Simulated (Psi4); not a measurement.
Single-point calculation of CF2NSi (part 1 of 2)

CF2NSi, multiplicity 2, SMILES N#C[Si](F)F, computed with B3LYP/def2-SVP, UKS, dispersion D3(BJ) (Psi4 1.11).

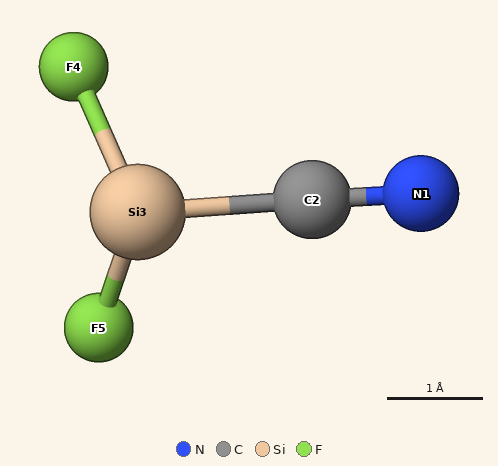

The input geometry (ball-and-stick view, seen at a tilt; atoms are numbered from 1 in the order of the input).

Input (cf2nsi.in):
```
memory 1600 MB

molecule m {
  0 2
  N      1.645519    -1.014325     1.361900
  C      0.962419    -0.476925     0.605100
  Si     0.026619     0.303575    -0.775900
  F     -1.655600    -0.382400    -0.757500
  F     -0.051481     1.854375    -0.484700
  symmetry c1
}

set {
  reference uks
}

set reference uhf
set stability_analysis follow
set max_attempts 5
energy("scf/def2-SVP")
set reference uks
set stability_analysis none
set guess read
set guess_mix false

E = energy("b3lyp-d3bj2b/def2-SVP")
print_variables()
```

Launch command:
```bash
psi4 -i cf2nsi.in -o cf2nsi.out -n 1
```

Log:
```
Psi4 1.11 release

   => Loading Basis Set <=

    Name: DEF2-SVP
    Role: ORBITAL
    Keyword: BASIS

         ---------------------------------------------------------
                                   SCF
                              UHF Reference
                        1 Threads,   1525 MiB Core
         ---------------------------------------------------------

  ==> Geometry <==

    Molecular point group: c1
    Full point group: C1

    Geometry (in Angstrom), charge = 0, multiplicity = 2:

       Center              X                  Y                   Z               Mass
    ------------   -----------------  -----------------  -----------------  -----------------
         N            1.613943028082    -1.194060549561     1.568203391770    14.003074004430
         C            0.930843028082    -0.656660549561     0.811403391770    12.000000000000
         SI          -0.004956971918     0.123839450439    -0.569596608230    27.976926534650
         F           -1.687175971918    -0.562135549561    -0.551196608230    18.998403162730
         F           -0.083056971918     1.674639450439    -0.278396608230    18.998403162730

  Running in c1 symmetry.

  Rotational constants: A =      0.20961  B =      0.09791  C =      0.07125 [cm^-1]
  Rotational constants: A =   6283.85288  B =   2935.12094  C =   2136.15988 [MHz]
  Nuclear repulsion =  192.324974967793480

  Charge       = 0
  Multiplicity = 2
  Electrons    = 45
  Nalpha       = 23
  Nbeta        = 22

  ==> Algorithm <==

  SCF Algorithm Type is DF.
  DIIS enabled.
  MOM disabled.
  Fractional occupation disabled.
  Guess Type is SAD.
  Energy threshold   = 1.00e-06
  Density threshold  = 1.00e-06
  Integral threshold = 1.00e-12

  ==> Primary Basis <==

  Basis Set: DEF2-SVP
    Blend: DEF2-SVP
    Number of shells: 32
    Number of basis functions: 74
    Number of Cartesian functions: 79
    Spherical Harmonics?: true
    Max angular momentum: 2

   => Loading Basis Set <=

    Name: (DEF2-SVP AUX)
    Role: JKFIT
    Keyword: DF_BASIS_SCF

  ==> Integral Setup <==

  DFHelper Memory: AOs need 0.020 GiB; user supplied 1.118 GiB.
  SCF_SUBTYPE=INCORE selected. In-core MEM_DF algorithm will be used.
  Using in-core AOs.

  ==> MemDFJK: Density-Fitted J/K Matrices <==

    J tasked:                   Yes
    K tasked:                   Yes
    wK tasked:                   No
    Memory [MiB]:              1144
    Algorithm:                 Core
    Schwarz Cutoff:           1E-12
    Mask sparsity (%):       3.4332
    Fitting Condition:        1E-10

   => Auxiliary Basis Set <=

  Basis Set: (DEF2-SVP AUX)
    Blend: DEF2-UNIVERSAL-JKFIT
    Number of shells: 138
    Number of basis functions: 434
    Number of Cartesian functions: 523
    Spherical Harmonics?: true
    Max angular momentum: 4

  Minimum eigenvalue in the overlap matrix is 4.1239624673E-03.
  Reciprocal condition number of the overlap matrix is 1.0728839187E-03.
    Using symmetric orthogonalization.

  ==> Pre-Iterations <==

  SCF Guess: Superposition of Atomic Densities via on-the-fly atomic UHF (no occupation information).

   -------------------------
    Irrep   Nso     Nmo
   -------------------------
     A         74      74
   -------------------------
    Total      74      74
   -------------------------

  ==> Iterations <==

                           Total Energy        Delta E     RMS |[F,P]|

   @DF-UHF iter SAD:  -578.29772539466626   -5.78298e+02   0.00000e+00
   @DF-UHF iter   1:  -579.68487474771541   -1.38715e+00   7.19233e-03 ADIIS/DIIS
   @DF-UHF iter   2:  -579.76537929535175   -8.05045e-02   5.88487e-03 ADIIS/DIIS
   @DF-UHF iter   3:  -579.84089982983664   -7.55205e-02   8.32042e-04 ADIIS/DIIS
   @DF-UHF iter   4:  -579.84453007664206   -3.63025e-03   4.34157e-04 ADIIS/DIIS
   @DF-UHF iter   5:  -579.84550426929547   -9.74193e-04   1.30734e-04 ADIIS/DIIS
   @DF-UHF iter   6:  -579.84565034066145   -1.46071e-04   6.21902e-05 DIIS
   @DF-UHF iter   7:  -579.84569145758894   -4.11169e-05   2.92576e-05 DIIS
   @DF-UHF iter   8:  -579.84570319719307   -1.17396e-05   1.55994e-05 DIIS
   @DF-UHF iter   9:  -579.84570647299995   -3.27581e-06   9.91014e-06 DIIS
   @DF-UHF iter  10:  -579.84570809549541   -1.62250e-06   7.49335e-06 DIIS
   @DF-UHF iter  11:  -579.84570970531615   -1.60982e-06   6.18985e-06 DIIS
   @DF-UHF iter  12:  -579.84571125719026   -1.55187e-06   5.40190e-06 DIIS
   @DF-UHF iter  13:  -579.84571289003986   -1.63285e-06   4.74357e-06 DIIS
   @DF-UHF iter  14:  -579.84571457560241   -1.68556e-06   4.14407e-06 DIIS
   @DF-UHF iter  15:  -579.84571577853740   -1.20293e-06   3.73209e-06 DIIS
   @DF-UHF iter  16:  -579.84571715982622   -1.38129e-06   3.20989e-06 DIIS
   @DF-UHF iter  17:  -579.84571867531110   -1.51548e-06   2.46751e-06 DIIS
   @DF-UHF iter  18:  -579.84571977265034   -1.09734e-06   1.15990e-06 DIIS
   @DF-UHF iter  19:  -579.84571994285591   -1.70206e-07   3.81829e-07 DIIS
  Energy and wave function converged.

    Wavefunction stable under totally symmetric rotations.
    Lowest totally symmetric eigenvalue: 0.015111
    Lowest UHF->UHF stability eigenvalues:
       A 0.015111

    Stability analysis over.

  ==> Post-Iterations <==

   @Spin Contamination Metric:   9.305016133E-03
   @S^2 Expected:                7.500000000E-01
   @S^2 Observed:                7.593050161E-01
   @S   Expected:                5.000000000E-01
   @S   Observed:                5.000000000E-01

    Orbital Energies [Eh]
    ---------------------

    Alpha Occupied:

       1A    -68.940382     2A    -26.345134     3A    -26.285624
       4A    -15.633229     5A    -11.300200     6A     -6.296453
       7A     -4.410845     8A     -4.404295     9A     -4.402400
      10A     -1.632322    11A     -1.529031    12A     -1.253772
      13A     -0.863118    14A     -0.768745    15A     -0.734348
      16A     -0.727272    17A     -0.678927    18A     -0.644536
      19A     -0.637254    20A     -0.602441    21A     -0.533529
      22A     -0.522708    23A     -0.443545

    Alpha Virtual:

      24A      0.067011    25A      0.079207    26A      0.191406
      27A      0.228224    28A      0.238105    29A      0.250053
      30A      0.372841    31A      0.518616    32A      0.551071
      33A      0.627883    34A      0.650547    35A      0.655520
      36A      0.666145    37A      0.744578    38A      0.750557
      39A      0.824481    40A      0.843653    41A      0.930832
      42A      0.988957    43A      1.087657    44A      1.090017
      45A      1.212190    46A      1.397944    47A      1.468195
      48A      1.491832    49A      1.496698    50A      1.561302
      51A      1.588163    52A      1.629023    53A      1.849168
      54A      1.861978    55A      1.878801    56A      1.965085
      57A      1.990212    58A      2.065647    59A      2.555000
      60A      2.555525    61A      2.938237    62A      3.185551
      63A      3.192974    64A      3.390143    65A      3.394074
      66A      3.420248    67A      3.459527    68A      3.468286
      69A      3.492452    70A      3.518021    71A      3.573383
      72A      3.647978    73A      3.737290    74A      3.919505

    Beta Occupied:

       1A    -68.932941     2A    -26.341404     3A    -26.280993
       4A    -15.628965     5A    -11.299300     6A     -6.283821
       7A     -4.399506     8A     -4.397680     9A     -4.390078
      10A     -1.621965    11A     -1.515822    12A     -1.244470
      13A     -0.837846    14A     -0.751914    15A     -0.723927
      16A     -0.711509    17A     -0.653758    18A     -0.633973
      19A     -0.632287    20A     -0.590617    21A     -0.518922
      22A     -0.516333

    Beta Virtual:

      23A     -0.015089    24A      0.088959    25A      0.111068
      26A      0.210378    27A      0.254465    28A      0.266199
      29A      0.270659    30A      0.415939    31A      0.540603
      32A      0.573282    33A      0.638692    34A      0.671286
      35A      0.678393    36A      0.710739    37A      0.759952
      38A      0.772393    39A      0.832867    40A      0.846495
      41A      0.944729    42A      1.001992    43A      1.094458
      44A      1.101683    45A      1.214940    46A      1.405900
      47A      1.476229    48A      1.495301    49A      1.502731
      50A      1.564683    51A      1.599514    52A      1.632312
      53A      1.851049    54A      1.858869    55A      1.881333
      56A      1.971820    57A      1.994688    58A      2.072396
      59A      2.565122    60A      2.565660    61A      2.943557
      62A      3.188963    63A      3.199289    64A      3.393991
      65A      3.397393    66A      3.425893    67A      3.463997
      68A      3.471535    69A      3.498336    70A      3.526271
      71A      3.579205    72A      3.653966    73A      3.744297
      74A      3.925946

    Final Occupation by Irrep:
              A
    DOCC [    22 ]
    SOCC [     1 ]
    NA   [    23 ]
    NB   [    22 ]

  @DF-UHF Final Energy:  -579.84571994285591

   => Energetics <=

    Nuclear Repulsion Energy =            192.3249749677934801
    One-Electron Energy =               -1185.8432506815586294
    Two-Electron Energy =                 413.6725557709092413
    Total Energy =                       -579.8457199428560216

  UHF NO Occupations:
  HONO-2 :   21  A 1.9993060
  HONO-1 :   22  A 1.9965684
  HONO-0 :   23  A 1.0000000
  LUNO+0 :   24  A 0.0034316
  LUNO+1 :   25  A 0.0006940
  LUNO+2 :   26  A 0.0002006
  LUNO+3 :   27  A 0.0001501

Computation Completed

Properties will be evaluated at   0.000000,   0.000000,   0.000000 [a0]

Properties computed using the SCF density matrix

 Multipole Moments:

 ------------------------------------------------------------------------------------
     Multipole            Electronic (a.u.)      Nuclear  (a.u.)        Total (a.u.)
 ------------------------------------------------------------------------------------

 L = 1.  Multiply by 2.5417464519 to convert [e a0] to [Debye]
 Dipole X            :         -1.2782587            1.6651610            0.3869024
 Dipole Y            :          1.3737699           -1.0433173            0.3304526
 Dipole Z            :         -1.7170349            0.7656275           -0.9514074
 Magnitude           :                                                    1.0789200

 ------------------------------------------------------------------------------------

	total time  =          2 seconds =       0.03 minutes

   => Loading Basis Set <=

    Name: DEF2-SVP
    Role: ORBITAL
    Keyword: BASIS

   => B3LYP-D3(BJ): Empirical Dispersion <=

        s6 =       1.000000
        s8 =       1.988900
        a1 =       0.398100
        a2 =       4.421100

         ---------------------------------------------------------
                                   SCF
                              UKS Reference
                        1 Threads,   1525 MiB Core
         ---------------------------------------------------------

  ==> Geometry <==

    Molecular point group: c1
    Full point group: C1

    Geometry (in Angstrom), charge = 0, multiplicity = 2:

       Center              X                  Y                   Z               Mass
    ------------   -----------------  -----------------  -----------------  -----------------
         N            1.613943028082    -1.194060549561     1.568203391770    14.003074004430
         C            0.930843028082    -0.656660549561     0.811403391770    12.000000000000
         SI          -0.004956971918     0.123839450439    -0.569596608230    27.976926534650
         F           -1.687175971918    -0.562135549561    -0.551196608230    18.998403162730
         F           -0.083056971918     1.674639450439    -0.278396608230    18.998403162730

  Running in c1 symmetry.

  Rotational constants: A =      0.20961  B =      0.09791  C =      0.07125 [cm^-1]
  Rotational constants: A =   6283.85288  B =   2935.12094  C =   2136.15988 [MHz]
  Nuclear repulsion =  192.324974967793480
```

Timing: the Psi4 run behind this (5 atoms in its input) took 11 s (wall time) on one thread of Intel Xeon Platinum 8259CL (Skylake/Cascade Lake). The host was shared with other jobs, which can slow a run.
